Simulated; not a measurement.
# Dielectric response of LiF (001) films, part 3 of 7

Wanted: ε of rocksalt LiF (001) by finite fields on slabs, and the band edges against the vacuum where run.

Plane-wave DFT, PBE, built-in PAW (the session's first sound run).

So far, gap on the k-mesh (eV): step 2 (relaxation, 6 atoms, units 3) 6.83; step 4 (applied field, field 0.05 V/Å) 6.67; step 5 (applied field, field -0.05 V/Å) 6.67; step 7 (field 0.05 V/Å, other threshold, other force threshold) 6.78; step 8 (field -0.05 V/Å, other threshold, other force threshold) 6.78.

### Step 10. Relaxing the film, 8 atoms, units 4

This step: plane-wave DFT, PBE, built-in PAW.

System of this step: LiF (001), 4 units. The cell holds 8 atoms: 4 Li and 4 F. Its edges and angles: a = 2.850 Å, b = 2.850 Å, c = 24.045 Å, α = 90.0°, β = 90.0°, γ = 90.0°. It derives from LiF (rocksalt LiF). Vacuum lies along c.

The next thickness, treated alike, so that differences show the interior and the faces cancel.

input.yaml reads:

```yaml
crystal:
  lattice:
    - [2.84964033, 0.0, 0.0]
    - [0.0, 2.84964033, 0.0]
    - [0.0, 0.0, 24.045]
  atoms:
    - { symbol: Li, position: [0.5, 0.5, 0.3742981909] }
    - { symbol: F, position: [0.0, 0.0, 0.3742981909] }
    - { symbol: Li, position: [0.0, 0.0, 0.458099397] }
    - { symbol: F, position: [0.5, 0.5, 0.458099397] }
    - { symbol: Li, position: [0.5, 0.5, 0.541900603] }
    - { symbol: F, position: [0.0, 0.0, 0.541900603] }
    - { symbol: Li, position: [0.0, 0.0, 0.6257018091] }
    - { symbol: F, position: [0.5, 0.5, 0.6257018091] }
kpoints:
  mp_grid: { grid: [10, 10, 1] }
hamiltonian:
  xc: pbe
scf:
  occupations: { method: fixed }
  convergence: { dr2_threshold: 1.0e-09 }
efield:
  axis: 3
  dipole_correction: true
  ramp_position: 0.97
  ramp_width: 0.06
relax:
  f_tol: 0.003
  max_steps: 100
output:
  write_potential: true
  write_density: true
  volumetric_format: npy
```

On the command line:

```bash
> dft run input.yaml --threads 4 --pin off --max-ram 16384MiB --backend cpu --events-out ev --progress --plain --runs-dir out
```

Numbers of over 12 decimals in the logs are rounded to 6 here.

What it wrote:

```text
[...]
Crystal: 8 atoms, lattice volume = 195.256 Å³
Basis set: ecut = 420 eV, 3853 PW (Γ), exchange–correlation on 40×40×324 points (8 copies of the dense FFT grid, shifted against one another)
Bands: 28, of which v1, the nominal top of the filled ones, is band 20 counted from 1 (19 counted from 0)
Symmetry: 8 space group operations
k-points: 21 of 100
[...]
atoms:
    - { symbol: Li, position: [0.5, 0.5, 0.374243] }
    - { symbol: F, position: [0, 0.0, 0.371389] }
    - { symbol: Li, position: [0, 0.0, 0.456920] }
    - { symbol: F, position: [0.5, 0.5, 0.457500] }
    - { symbol: Li, position: [0.5, 0.5, 0.543080] }
    - { symbol: F, position: [0, 0.0, 0.542500] }
    - { symbol: Li, position: [0, 0.0, 0.625757] }
    - { symbol: F, position: [0.5, 0.5, 0.628611] }
[key lines of the parts left out:]
SCF converged after 6 iterations
Free energy (F): -4064.398997 eV
Fermi energy:    -4.723823 eV
Dipole field:    D = 0.000000 V/Å  (p = 0.000000 e·Å, saw-weighted, corrected)
Work function:   Φ+ = 7.6659 eV   Φ− = 7.6661 eV
```

It took 13 s on 4 threads of Arm Neoverse V1, shared host; peak memory 0.46 GiB.

The steps of the relaxation:

```
step  energy less that of the first step (eV)  largest force component (eV/Å)
   1                                   0.0000                          0.3634
   2                                  -0.0214                          0.1346
   3                                  -0.0246                          0.0372
   4                                  -0.0253                          0.0044
   5                                  -0.0253                          0.0004
```

Forces are held to the 8 operations that the run works with; a distortion that breaks them can't arise in this run.

The atoms that moved most (Å):

```
atom     dx     dy      dz  length
  F2  0.000  0.000  -0.070   0.070
  F8  0.000  0.000   0.070   0.070
 Li5  0.000  0.000   0.028   0.028
 Li3  0.000  0.000  -0.028   0.028
  F4  0.000  0.000  -0.014   0.014
  F6  0.000  0.000   0.014   0.014
```

The relaxation took 5 steps and lowered the energy by 0.025 eV; the largest force on the free atoms ends at 3.8e-4 eV/Å.

The gap is 6.86 eV, with the valence edge 7.67 eV and the conduction edge 0.80 eV under the upper vacuum level.

### Step 11. Single point on the relaxed film, 8 atoms, units 4

The next thickness, treated alike, so that differences show the interior and the faces cancel.

input.yaml, the sections that differ from step 10:

```yaml
crystal:
  lattice:
    - [2.84964033, 0.0, 0.0]
    - [0.0, 2.84964033, 0.0]
    - [0.0, 0.0, 24.045]
  atoms:
    - { symbol: Li, position: [0.5, 0.5, 0.3742433139] }
    - { symbol: F, position: [0.0, 0.0, 0.371389484] }
    - { symbol: Li, position: [0.0, 0.0, 0.456919914] }
    - { symbol: F, position: [0.5, 0.5, 0.4575001074] }
    - { symbol: Li, position: [0.5, 0.5, 0.5430800871] }
    - { symbol: F, position: [0.0, 0.0, 0.5424998907] }
    - { symbol: Li, position: [0.0, 0.0, 0.6257566874] }
    - { symbol: F, position: [0.5, 0.5, 0.6286105156] }
output:
  eigenvalues: true
  write_potential: true
  write_density: true
  volumetric_format: npy
  elf: true
# kpoints, hamiltonian, scf, efield: as in step 10
# relax: removed
```

What it wrote:

```text
[...]
Crystal: 8 atoms, lattice volume = 195.256 Å³
Basis set: ecut = 420 eV, 3853 PW (Γ)
Bands: 28, of which v1, the nominal top of the filled ones, is band 20 counted from 1 (19 counted from 0)
Symmetry: 8 space group operations
k-points: 21 of 100
[...]
k-point 1: bands = [... 16 lower, -5.0002, -4.9089, -4.8893, -4.8322, 2.3229, 2.3415, 3.3051, 3.9700, ... 4 higher]
  k-point 2: bands = [... 16 lower, -5.0877, -4.9427, -4.8546, -4.8016, 2.8501, 2.8560, 3.8573, 4.5059, ... 4 higher]
  k-point 20: bands = [... 16 lower, -5.7978, -5.7978, -5.1013, -5.1013, 9.5854, 9.5854, 9.8428, 9.8428, ... 4 higher]
[key lines of the parts left out:]
SCF converged after 8 iterations
Free energy (F): -4064.399236 eV
Fermi energy:    -4.723885 eV
Dipole field:    D = 0.000000 V/Å  (p = 0.000000 e·Å, saw-weighted, corrected)
Work function:   Φ+ = 7.6659 eV   Φ− = 7.6660 eV
```

It took 3.8 s on 4 threads; peak memory 0.46 GiB.

The gap is 6.87 eV, with the valence edge 7.67 eV and the conduction edge 0.80 eV under the upper vacuum level.

### Step 12. Atoms held, 8 atoms, units 4, field 0.05 V/Å

input.yaml, as its differences from that of step 11:

```diff
@@ -20,3 +20,3 @@
   occupations: { method: fixed }
-  convergence: { dr2_threshold: 1.0e-09 }
+  convergence: { dr2_threshold: 1.0e-10 }
 efield:
@@ -26,4 +26,4 @@
   ramp_width: 0.06
+  amplitude: 0.05
 output:
-  eigenvalues: true
   write_potential: true
@@ -31,2 +31 @@
   volumetric_format: npy
-  elf: true
```

What it wrote:

```text
[...]
Crystal: 8 atoms, lattice volume = 195.256 Å³
Basis set: ecut = 420 eV, 3853 PW (Γ)
Bands: 28, of which v1, the nominal top of the filled ones, is band 20 counted from 1 (19 counted from 0)
Symmetry: 8 space group operations
k-points: 21 of 100
[...]
k-point 0: bands = [... 16 lower, -4.9610, -4.9610, -4.8107, -4.8107, 1.9878, 2.3139, 3.0205, 3.8629, ... 4 higher]
  k-point 1: bands = [... 16 lower, -4.9945, -4.9428, -4.8740, -4.7958, 2.1665, 2.4920, 3.2055, 4.0441, ... 4 higher]
  k-point 2: bands = [... 16 lower, -5.0923, -4.9307, -4.8973, -4.7567, 2.6893, 3.0113, 3.7557, 4.5808, ... 4 higher]
  k-point 20: bands = [... 16 lower, -5.8224, -5.7735, -5.1757, -5.0269, 9.4681, 9.7020, 9.8244, 9.8244, ... 4 higher]
[key lines of the parts left out:]
SCF converged after 11 iterations
Free energy (F): -4064.399491 eV
Fermi energy:    -4.649523 eV
Dipole field:    D = 0.009452 V/Å  (p = 0.010200 e·Å, saw-weighted, corrected)
```

It took 4.3 s on 4 threads; peak memory 0.45 GiB; 16 s of CPU time.

The dipole is 0.0102 e·Å, and the gap on the mesh 6.637 eV.

### Step 13. Atoms held, 8 atoms, units 4, field -0.05 V/Å

input.yaml, as its differences from that of step 12:

```diff
@@ -26,3 +26,3 @@
   ramp_width: 0.06
-  amplitude: 0.05
+  amplitude: -0.05
 output:
```

What it wrote:

```text
[...]
Crystal: 8 atoms, lattice volume = 195.256 Å³
Basis set: ecut = 420 eV, 3853 PW (Γ)
Bands: 28, of which v1, the nominal top of the filled ones, is band 20 counted from 1 (19 counted from 0)
Symmetry: 8 space group operations
k-points: 21 of 100
[...]
k-point 0: bands = [... 16 lower, -4.9610, -4.9610, -4.8107, -4.8107, 1.9878, 2.3139, 3.0205, 3.8628, ... 4 higher]
  k-point 1: bands = [... 16 lower, -4.9945, -4.9428, -4.8740, -4.7958, 2.1665, 2.4920, 3.2055, 4.0441, ... 4 higher]
  k-point 2: bands = [... 16 lower, -5.0923, -4.9307, -4.8973, -4.7567, 2.6893, 3.0113, 3.7557, 4.5808, ... 4 higher]
  k-point 20: bands = [... 16 lower, -5.8224, -5.7735, -5.1757, -5.0269, 9.4680, 9.7020, 9.8244, 9.8244, ... 4 higher]
[key lines of the parts left out:]
SCF converged after 11 iterations
Free energy (F): -4064.399491 eV
Fermi energy:    -4.649521 eV
Dipole field:    D = -0.009452 V/Å  (p = -0.010199 e·Å, saw-weighted, corrected)
```

Elapsed: 4.3 s, on 4 threads; peak memory 0.45 GiB; 16 s of CPU time.

The dipole is -0.0102 e·Å, and the gap on the mesh 6.637 eV.

### Step 14. Response with the atoms held, 8 atoms, units 4

This step: plane-wave DFT, PBE, built-in PAW; response to a field along the normal, atoms held.

Local field over the applied field, running mean. From the potentials at -0.05 and 0.05 V/Å; running mean over 2.015 Å, taken twice. The local field over applied field by z:

```
z (Å)  local field over applied field
    6                           0.982
    8                           0.671
   10                           0.473
   12                           0.487
   14                           0.473
   16                           0.661
   18                           0.980
   20                           1.000
```

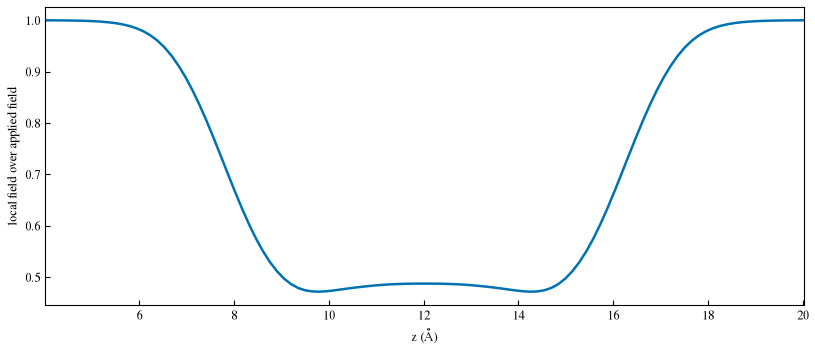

Local field over applied field against z.

The induced dipole is that of a conductor 4.55 Å thick.

### Step 15. Relaxing the film, 10 atoms, units 5

This step: plane-wave DFT, PBE, built-in PAW.

System of this step: LiF (001), 5 units. The cell holds 10 atoms: 5 Li and 5 F. Cell: a = 2.850 Å, b = 2.850 Å, c = 26.060 Å, α = 90.0°, β = 90.0°, γ = 90.0°. It derives from LiF (rocksalt LiF). Vacuum lies along c.

The next thickness, treated alike, so that differences show the interior and the faces cancel.

input.yaml reads:

```yaml
crystal:
  lattice:
    - [2.84964033, 0.0, 0.0]
    - [0.0, 2.84964033, 0.0]
    - [0.0, 0.0, 26.06]
  atoms:
    - { symbol: Li, position: [0.5, 0.5, 0.3453568688] }
    - { symbol: F, position: [0.0, 0.0, 0.3453568688] }
    - { symbol: Li, position: [0.0, 0.0, 0.4226784344] }
    - { symbol: F, position: [0.5, 0.5, 0.4226784344] }
    - { symbol: Li, position: [0.5, 0.5, 0.5] }
    - { symbol: F, position: [0.0, 0.0, 0.5] }
    - { symbol: Li, position: [0.0, 0.0, 0.5773215656] }
    - { symbol: F, position: [0.5, 0.5, 0.5773215656] }
    - { symbol: Li, position: [0.5, 0.5, 0.6546431312] }
    - { symbol: F, position: [0.0, 0.0, 0.6546431312] }
kpoints:
  mp_grid: { grid: [10, 10, 1] }
hamiltonian:
  xc: pbe
scf:
  occupations: { method: fixed }
  convergence: { dr2_threshold: 1.0e-09 }
efield:
  axis: 3
  dipole_correction: true
  ramp_position: 0.97
  ramp_width: 0.06
relax:
  f_tol: 0.003
  max_steps: 100
output:
  write_potential: true
  write_density: true
  volumetric_format: npy
```

What it wrote:

```text
[...]
Crystal: 10 atoms, lattice volume = 211.619 Å³
Basis set: ecut = 420 eV, 4139 PW (Γ), exchange–correlation on 40×40×360 points (8 copies of the dense FFT grid, shifted against one another)
Bands: 35, of which v1, the nominal top of the filled ones, is band 25 counted from 1 (24 counted from 0)
Symmetry: 8 space group operations
k-points: 21 of 100
[...]
- { symbol: F, position: [0, 0.0, 0.341994] }
    - { symbol: Li, position: [0, 0.0, 0.420976] }
    - { symbol: F, position: [0.5, 0.5, 0.421424] }
    - { symbol: Li, position: [0.5, 0.5, 0.500000] }
    - { symbol: F, position: [0, 0.0, 0.500000] }
    - { symbol: Li, position: [0, 0.0, 0.579024] }
    - { symbol: F, position: [0.5, 0.5, 0.578576] }
    - { symbol: Li, position: [0.5, 0.5, 0.655389] }
    - { symbol: F, position: [0, 0.0, 0.658006] }
[key lines of the parts left out:]
SCF converged after 6 iterations
Free energy (F): -5080.568416 eV
Fermi energy:    -4.266358 eV
Dipole field:    D = -0.000000 V/Å  (p = -0.000000 e·Å, saw-weighted, corrected)
Work function:   Φ+ = 7.6636 eV   Φ− = 7.6638 eV
```

Elapsed: 14 s, on 4 threads; peak memory 0.53 GiB.

The steps of the relaxation:

```
step  energy less that of the first step (eV)  largest force component (eV/Å)
   1                                   0.0000                          0.3634
   2                                  -0.0223                          0.0923
   3                                  -0.0257                          0.0339
   4                                  -0.0269                          0.0034
   5                                  -0.0270                          0.0004
```

Forces are held to the 8 operations that the run works with; a distortion that breaks them can't arise in this run.

The atoms that moved most (Å):

```
atom     dx     dy      dz  length
  F2  0.000  0.000  -0.088   0.088
 F10  0.000  0.000   0.088   0.088
 Li3  0.000  0.000  -0.044   0.044
 Li7  0.000  0.000   0.044   0.044
  F4  0.000  0.000  -0.033   0.033
  F8  0.000  0.000   0.033   0.033
 Li9  0.000  0.000   0.019   0.019
 Li1  0.000  0.000  -0.019   0.019
```

The relaxed structure:

```cif
data_structure
_symmetry_space_group_name_H-M 'P 1'
_symmetry_Int_Tables_number 1
_cell_length_a 2.8496
_cell_length_b 2.8496
_cell_length_c 26.0600
_cell_angle_alpha 90.000
_cell_angle_beta 90.000
_cell_angle_gamma 90.000
_cell_volume 211.62
loop_
_atom_site_label
_atom_site_type_symbol
_atom_site_fract_x
_atom_site_fract_y
_atom_site_fract_z
_atom_site_occupancy
Li1 Li 0.50000 0.50000 0.34461 1
F2 F 0.00000 0.00000 0.34199 1
Li3 Li 0.00000 0.00000 0.42098 1
F4 F 0.50000 0.50000 0.42142 1
Li5 Li 0.50000 0.50000 0.50000 1
F6 F 0.00000 0.00000 0.50000 1
Li7 Li 0.00000 0.00000 0.57902 1
F8 F 0.50000 0.50000 0.57858 1
Li9 Li 0.50000 0.50000 0.65539 1
F10 F 0.00000 0.00000 0.65801 1
```

The relaxation took 5 steps and lowered the energy by 0.027 eV; the largest force on the free atoms ends at 3.9e-4 eV/Å.

The gap is 6.87 eV, with the valence edge 7.66 eV and the conduction edge 0.80 eV under the upper vacuum level.

### Step 16. The relaxed film, single point, 10 atoms, units 5

The next thickness, treated alike, so that differences show the interior and the faces cancel.

input.yaml, the sections that differ from step 15:

```yaml
crystal:
  lattice:
    - [2.84964033, 0.0, 0.0]
    - [0.0, 2.84964033, 0.0]
    - [0.0, 0.0, 26.06]
  atoms:
    - { symbol: Li, position: [0.5, 0.5, 0.3446112096] }
    - { symbol: F, position: [0.0, 0.0, 0.3419939332] }
    - { symbol: Li, position: [0.0, 0.0, 0.4209759519] }
    - { symbol: F, position: [0.5, 0.5, 0.4214235786] }
    - { symbol: Li, position: [0.5, 0.5, 0.5000000001] }
    - { symbol: F, position: [0.0, 0.0, 0.5000000001] }
    - { symbol: Li, position: [0.0, 0.0, 0.579024048] }
    - { symbol: F, position: [0.5, 0.5, 0.5785764213] }
    - { symbol: Li, position: [0.5, 0.5, 0.6553887905] }
    - { symbol: F, position: [0.0, 0.0, 0.6580060666] }
output:
  eigenvalues: true
  write_potential: true
  write_density: true
  volumetric_format: npy
# kpoints, hamiltonian, scf, efield: as in step 15
# relax: removed
```

What it wrote:

```text
[...]
Crystal: 10 atoms, lattice volume = 211.619 Å³
Basis set: ecut = 420 eV, 4139 PW (Γ)
Bands: 35, of which v1, the nominal top of the filled ones, is band 25 counted from 1 (24 counted from 0)
Symmetry: 8 space group operations
k-points: 21 of 100
[...]
k-point 1: bands = [... 21 lower, -4.5540, -4.4269, -4.4243, -4.3841, 2.7755, 2.7880, 3.7407, 4.4048, ... 6 higher]
  k-point 2: bands = [... 21 lower, -4.5406, -4.5046, -4.3800, -4.3539, 3.2986, 3.3071, 4.2915, 4.9447, ... 6 higher]
  k-point 20: bands = [... 21 lower, -5.3092, -5.2608, -4.6471, -4.6406, 10.0396, 10.0402, 10.3035, 10.3035, ... 6 higher]
[key lines of the parts left out:]
SCF converged after 8 iterations
Free energy (F): -5080.569019 eV
Fermi energy:    -4.266707 eV
Dipole field:    D = 0.000000 V/Å  (p = 0.000000 e·Å, saw-weighted, corrected)
Work function:   Φ+ = 7.6638 eV   Φ− = 7.6640 eV
```

Run time: 4.6 s. Hardware: 4 threads; peak memory 0.55 GiB.

The gap is 6.86 eV, with the valence edge 7.66 eV and the conduction edge 0.80 eV under the upper vacuum level.

### Step 17. Atoms held, 10 atoms, units 5, field 0.05 V/Å

input.yaml, as its differences from that of step 16:

```diff
@@ -22,3 +22,3 @@
   occupations: { method: fixed }
-  convergence: { dr2_threshold: 1.0e-09 }
+  convergence: { dr2_threshold: 1.0e-10 }
 efield:
@@ -28,4 +28,4 @@
   ramp_width: 0.06
+  amplitude: 0.05
 output:
-  eigenvalues: true
   write_potential: true
```

What it wrote:

```text
[...]
Crystal: 10 atoms, lattice volume = 211.619 Å³
Basis set: ecut = 420 eV, 4139 PW (Γ)
Bands: 35, of which v1, the nominal top of the filled ones, is band 25 counted from 1 (24 counted from 0)
Symmetry: 8 space group operations
k-points: 21 of 100
[...]
k-point 0: bands = [... 21 lower, -4.5006, -4.4957, -4.3327, -4.3327, 2.4127, 2.7883, 3.4448, 4.3020, ... 6 higher]
  k-point 1: bands = [... 21 lower, -4.5323, -4.4865, -4.3961, -4.3174, 2.5913, 2.9667, 3.6294, 4.4849, ... 6 higher]
  k-point 2: bands = [... 21 lower, -4.5698, -4.4627, -4.4516, -4.2769, 3.1141, 3.4864, 4.1784, 5.0254, ... 6 higher]
  k-point 20: bands = [... 21 lower, -5.2868, -5.2611, -4.7431, -4.5445, 9.8976, 10.1815, 10.2574, 10.2574, ... 6 higher]
[key lines of the parts left out:]
SCF converged after 12 iterations
Free energy (F): -5080.569333 eV
Fermi energy:    -4.167463 eV
Dipole field:    D = 0.010745 V/Å  (p = 0.012566 e·Å, saw-weighted, corrected)
```

Wall time 5.4 s (4 threads); peak memory 0.53 GiB; 21 s of CPU time.

The dipole is 0.0126 e·Å, and the gap on the mesh 6.580 eV.

### Step 18. Atoms held, 10 atoms, units 5, field -0.05 V/Å

input.yaml, as its differences from that of step 17:

```diff
@@ -28,3 +28,3 @@
   ramp_width: 0.06
-  amplitude: 0.05
+  amplitude: -0.05
 output:
```

What it wrote:

```text
[...]
Crystal: 10 atoms, lattice volume = 211.619 Å³
Basis set: ecut = 420 eV, 4139 PW (Γ)
Bands: 35, of which v1, the nominal top of the filled ones, is band 25 counted from 1 (24 counted from 0)
Symmetry: 8 space group operations
k-points: 21 of 100
[...]
k-point 0: bands = [... 21 lower, -4.5006, -4.4957, -4.3327, -4.3327, 2.4127, 2.7883, 3.4448, 4.3020, ... 6 higher]
  k-point 1: bands = [... 21 lower, -4.5323, -4.4865, -4.3961, -4.3174, 2.5913, 2.9667, 3.6294, 4.4849, ... 6 higher]
  k-point 2: bands = [... 21 lower, -4.5698, -4.4627, -4.4516, -4.2769, 3.1141, 3.4864, 4.1784, 5.0254, ... 6 higher]
  k-point 20: bands = [... 21 lower, -5.2868, -5.2611, -4.7431, -4.5445, 9.8976, 10.1815, 10.2574, 10.2574, ... 6 higher]
[key lines of the parts left out:]
SCF converged after 12 iterations
Free energy (F): -5080.569333 eV
Fermi energy:    -4.167463 eV
Dipole field:    D = -0.010745 V/Å  (p = -0.012566 e·Å, saw-weighted, corrected)
```

Elapsed: 5.4 s, on 4 threads; peak memory 0.53 GiB.

The dipole is -0.0126 e·Å, and the gap on the mesh 6.580 eV.

### Step 19. Response with the atoms held, 10 atoms, units 5

This step: plane-wave DFT, PBE, built-in PAW; response to a field along the normal, atoms held.

Local field over the applied field, running mean. From the potentials at -0.05 and 0.05 V/Å; running mean over 2.015 Å, taken twice. Table of local field over applied field by z:

```
z (Å)  local field over applied field
    6                           0.981
    8                           0.667
   10                           0.473
   12                           0.487
   14                           0.487
   16                           0.474
   18                           0.653
   20                           0.979
   22                           1.000
```

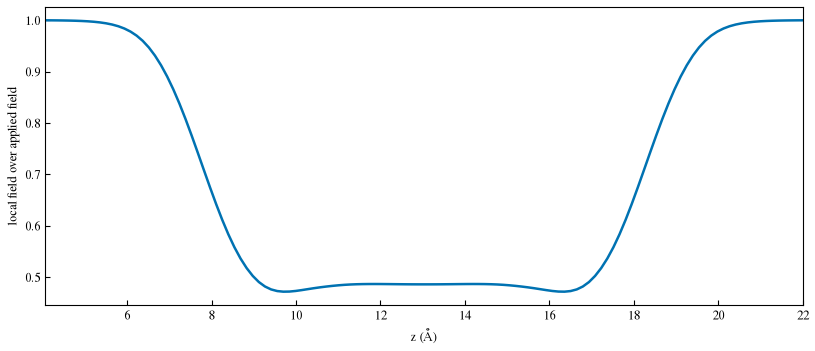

Local field over applied field against z.

The induced dipole is that of a conductor 5.60 Å thick.

[end of part 3 of 7]

[Logs are printed without paths, hosts, clocks, repeated set-up lines and the standing remarks that a program may print on its own settings, such as how far it seeks lower states.]

[Hosts, paths, dates, database ids (printed as entryN), source tags and the programs' standing remarks are cut or masked in the printed files.]

[Maps of the electrostatic potential energy from the program leave out the sawtooth potential of an applied field or a dipole correction, so their vacuum need not be flat; planar profiles and work functions include it.]
